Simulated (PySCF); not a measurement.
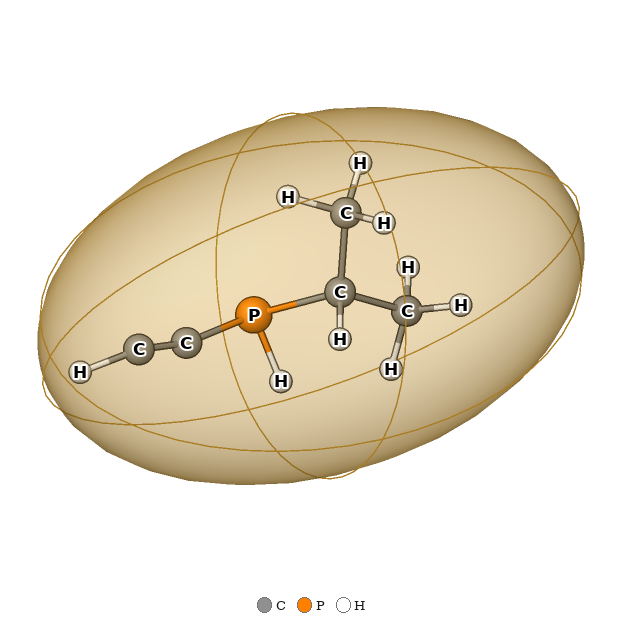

The ellipsoid shows the static dipole polarisability: its half-axes are proportional to the principal values. Geometry: a distorted geometry made from a computed GFN2-xTB structure, not a minimum. Method: PBE0/def2-SVPD (PySCF 2.14.0).

Question. Give the principal values, the mean and the anisotropy.

Answer. Principal values 69.1, 82.4, 119.2 bohr³; mean 90.2 bohr³ (13.37 Å³); anisotropy 44.9 bohr³, so the longest axis is 1.72 times the shortest.

The TDDFT PBE0/def2-SVPD run behind this (15 atoms in its input) took 23 s of wall time on one thread of Arm Neoverse V2, with a peak memory of 0.8 GiB. The host was shared with other jobs.
